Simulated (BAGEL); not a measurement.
# B3LYP/cc-pVDZ (density fitting with qzvpp-jkfit) run of CuNH3Cl (SMILES [NH3]->[Cu][Cl])

What is the energy change on altering one bond length of CuNH3Cl at B3LYP/cc-pVDZ (density fitting with qzvpp-jkfit)? 

The results are computed with BAGEL 1.2.2.

6 further runs of the same task are left out: 6 that didn't finish.

### 1 Starting point

The species is CuNH3Cl (6 atoms), meant as a singlet with charge 0. SMILES: `[NH3]->[Cu][Cl]`. The shape comes from GFN2-xTB, which is rough for such elements, and wasn't checked as a minimum.

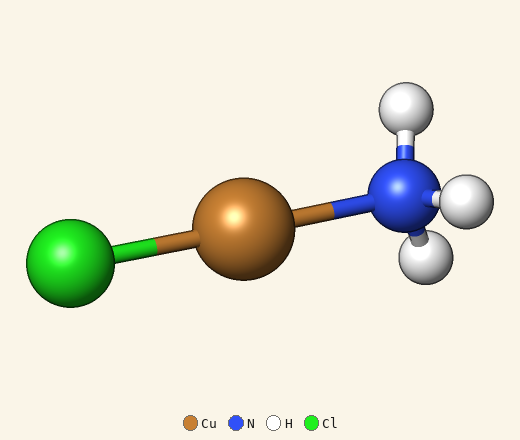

The structure, seen from a chosen angle (copper orange, nitrogen blue, hydrogen white, chlorine green).

### 2 A single-point energy at B3LYP/cc-pVDZ (density fitting with qzvpp-jkfit)

job.json reads:

```json
{ "bagel" : [

{
  "title" : "molecule",
  "basis" : "cc-pvdz.json",
  "df_basis" : "qzvpp-jkfit",
  "angstrom" : true,
  "geometry" : [
    { "atom" : "Cu", "xyz" : [      -0.013220,       0.007560,      -1.101800 ] },
    { "atom" : "N", "xyz" : [       0.001570,      -0.001220,       0.809460 ] },
    { "atom" : "H", "xyz" : [      -0.411340,       0.858800,       1.157820 ] },
    { "atom" : "H", "xyz" : [       0.961850,      -0.072200,       1.133760 ] },
    { "atom" : "H", "xyz" : [      -0.531890,      -0.796570,       1.148850 ] },
    { "atom" : "Cl", "xyz" : [      -0.006980,       0.003620,      -3.148090 ] }
  ]
},

{ "title" : "ks", "xc_func" : "b3lyp" },

{ "title" : "print", "file" : "orbitals.molden", "orbitals" : true }

]}
```

The basis set cc-pVDZ is read from a file made from the Basis Set Exchange's data (not shown).

On the command line:

```bash
$ BAGEL_NUM_THREADS=1 BAGEL job.json > job.out
```

Log:

```text
* using 1 threads per process

  ===============================================================
  ===============================================================

  *** Geometry ***

  { "atom" : "Cu", "xyz" : [     -0.024982,      0.014286,     -2.082100 ] },
  { "atom" : "N", "xyz" : [      0.002967,     -0.002305,      1.529658 ] },
  { "atom" : "H", "xyz" : [     -0.777320,      1.622897,      2.187963 ] },
  { "atom" : "H", "xyz" : [      1.817633,     -0.136438,      2.142496 ] },
  { "atom" : "H", "xyz" : [     -1.005126,     -1.505299,      2.171012 ] },
  { "atom" : "Cl", "xyz" : [     -0.013190,      0.006841,     -5.949028 ] },

  Number of auxiliary basis functions:      523

  Since a DF basis is specified, we compute 2- and 3-index integrals:
    o Being stored without compression. Storage requirement is 0.034 GB

  Number of basis functions:       90
  Number of electrons      :       56

    * METHOD: MOLECULE                             1.04

  *** Kohn-Sham DFT ***

    * Removing 9838 points whose weight is below 1.00e-10
    * Grid points: 79598

  === Nuclear Repulsion ===
   236.4681224465

       - DIIS with orbital gradients will be used.

  === KS iteration (b3lyp / cc-pvdz.json) ===
      0      -1950.50191607          0.13363333           0.75
      1      -1957.38806075          0.21952256           0.68
      2      -1821.68695774          0.20384523           0.61
      3      -2058.41316828          0.18958994           0.64
      4      -2128.51190950          0.13271393           0.69
      5      -2149.52791133          0.15581714           0.70
      6      -2151.37802338          0.11412817           0.84
      7      -2117.88241816          0.14178550           0.86
      8      -2139.85867566          0.17112375           0.91
      9      -2134.24584517          0.21488385           0.78
     10      -2149.97631076          0.11828383           0.65
     11      -2150.53729582          0.11908813           0.65
     12      -2148.88794739          0.13026336           0.87
     13      -2094.91550483          0.28507709           0.77
     14      -2149.18039330          0.17396830           0.77
     15      -2157.26719526          0.02142205           0.55
     16      -2157.28796990          0.01947434           0.73
     17      -2157.46031519          0.00687125           0.69
     18      -2157.48748218          0.00113008           0.65
     19      -2157.48819766          0.00061913           0.81
     20      -2157.48842285          0.00006818           0.86
     21      -2157.48842661          0.00005073           0.92
     22      -2157.48842795          0.00001056           0.87
     23      -2157.48842797          0.00000494           0.86
     24      -2157.48842799          0.00000115           0.86
     25      -2157.48842799          0.00000052           0.63
     26      -2157.48842799          0.00000006           0.56
     27      -2157.48842799          0.00000005           0.63
     28      -2157.48842799          0.00000001           0.69
     29      -2157.48842799          0.00000000           0.77
    * SCF iteration converged.

    * Permanent dipole moment:
           (   -0.011533,     0.005947,    -3.336902) a.u.

    * METHOD: KS                                  23.60

    * METHOD: PRINT                                0.01

  ===============================================================
```

Wall time 25 s (1 thread of Intel Xeon at 2.50GHz (Skylake/Cascade Lake), shared host); peak memory 0.38 GiB.

### 3 The distorted shape, same level

input.json reads:

```json
{ "bagel" : [

{
  "title" : "molecule",
  "basis" : "cc-pvdz.json",
  "df_basis" : "qzvpp-jkfit",
  "angstrom" : true,
  "geometry" : [
    { "atom" : "Cu", "xyz" : [       0.110651,      -0.250441,      -1.206306 ] },
    { "atom" : "N", "xyz" : [       0.125441,      -0.259221,       0.704954 ] },
    { "atom" : "H", "xyz" : [      -0.411340,       0.858800,       1.157820 ] },
    { "atom" : "H", "xyz" : [       1.085721,      -0.330201,       1.029254 ] },
    { "atom" : "H", "xyz" : [      -0.408019,      -1.054571,       1.044344 ] },
    { "atom" : "Cl", "xyz" : [       0.116891,      -0.254381,      -3.252596 ] }
  ]
},

{ "title" : "ks", "xc_func" : "b3lyp" },

{ "title" : "print", "file" : "orbitals.molden", "orbitals" : true }

]}
```

The basis set cc-pVDZ is read from a file made from the Basis Set Exchange's data (not shown).

On the command line:

```bash
$ BAGEL_NUM_THREADS=1 BAGEL input.json > input.out
```

Log:

```text
* using 1 threads per process

  ===============================================================
  ===============================================================

  *** Geometry ***

  { "atom" : "Cu", "xyz" : [      0.209100,     -0.473265,     -2.279588 ] },
  { "atom" : "N", "xyz" : [      0.237049,     -0.489857,      1.332170 ] },
  { "atom" : "H", "xyz" : [     -0.777320,      1.622897,      2.187963 ] },
  { "atom" : "H", "xyz" : [      2.051715,     -0.623989,      1.945008 ] },
  { "atom" : "H", "xyz" : [     -0.771044,     -1.992850,      1.973524 ] },
  { "atom" : "Cl", "xyz" : [      0.220892,     -0.480710,     -6.146516 ] },

  Number of auxiliary basis functions:      523

  Since a DF basis is specified, we compute 2- and 3-index integrals:
    o Being stored without compression. Storage requirement is 0.034 GB

  Number of basis functions:       90
  Number of electrons      :       56

    * METHOD: MOLECULE                             0.80

  *** Kohn-Sham DFT ***

    * Removing 9454 points whose weight is below 1.00e-10
    * Grid points: 79982

  === Nuclear Repulsion ===
   234.9566577594

       - DIIS with orbital gradients will be used.

  === KS iteration (b3lyp / cc-pvdz.json) ===
      0      -1950.99272932          0.13343711           0.82
      1      -1958.80022505          0.21681847           0.73
      2      -1822.01656977          0.20231534           0.71
      3      -2059.36772878          0.18967782           0.75
      4      -2129.21889808          0.13080070           0.88
      5      -2147.45943253          0.15579142           0.81
      6      -2150.81744236          0.11521429           0.81
      7      -2117.85199013          0.14075786           0.69
      8      -2140.67422480          0.16346401           0.78
      9      -2132.75820615          0.20236188           0.88
     10      -2150.20760284          0.11573071           0.85
     11      -2150.41821312          0.12288998           0.91
     12      -2148.98772233          0.13163646           0.80
     13      -2093.01441149          0.30716500           1.10
     14      -2123.02306122          0.14148909           0.79
     15      -2151.14941377          0.11621161           0.86
     16      -2150.17305464          0.11844187           0.88
     17      -2152.49070481          0.10386267           0.86
     18      -2153.50972522          0.08782026           0.75
     19      -2153.98571333          0.08441267           0.86
     20      -2129.03409521          0.19300547           0.86
     21      -2156.36014089          0.05067200           0.81
     22      -2157.07531500          0.02786310           0.67
     23      -2157.25805348          0.02318898           0.61
     24      -2157.35580440          0.01520667           0.72
     25      -2157.42296772          0.00845176           0.79
     26      -2157.44580928          0.00249467           0.58
     27      -2157.44880330          0.00050303           0.60
     28      -2157.44891241          0.00005604           0.76
     29      -2157.44891349          0.00002404           0.78
     30      -2157.44891373          0.00001652           0.77
     31      -2157.44891384          0.00000784           0.80
     32      -2157.44891386          0.00000140           0.84
     33      -2157.44891386          0.00000074           0.79
     34      -2157.44891386          0.00000031           0.82
     35      -2157.44891387          0.00000007           0.75
     36      -2157.44891387          0.00000006           0.88
     37      -2157.44891387          0.00000002           0.76
     38      -2157.44891387          0.00000001           0.70
    * SCF iteration converged.

    * Permanent dipole moment:
           (    0.026979,    -0.073779,    -3.318965) a.u.

    * METHOD: KS                                  32.24

    * METHOD: PRINT                                0.02

  ===============================================================
```

Wall time 34 s (1 thread of Intel Xeon at 2.50GHz (Skylake/Cascade Lake), shared host); peak memory 0.39 GiB.

### 4 What came out

At B3LYP/cc-pVDZ (density fitting with qzvpp-jkfit):

| quantity | value |
| --- | --- |
| first shape: total energy | -2157.48843 Eh |
| first shape: dipole moment | 8.48 D |
| first shape: HOMO energy | -6.26 eV |
| first shape: LUMO energy | -1.04 eV |
| first shape: HOMO–LUMO gap | 5.22 eV |
| distorted shape: total energy | -2157.44891 Eh |
| distorted shape: dipole moment | 8.44 D |
| distorted shape: HOMO energy | -6.27 eV |
| distorted shape: LUMO energy | -1.90 eV |
| distorted shape: HOMO–LUMO gap | 4.37 eV |
| energy change with the N2–H3 bond stretched from 1.016 to 1.320 Å | 1.075 eV |

In words: With the N2–H3 bond stretched from 1.016 to 1.320 Å the energy rises by 1.08 eV (25 kcal/mol). The first shape isn't relaxed at this level, so the change isn't measured from a minimum.
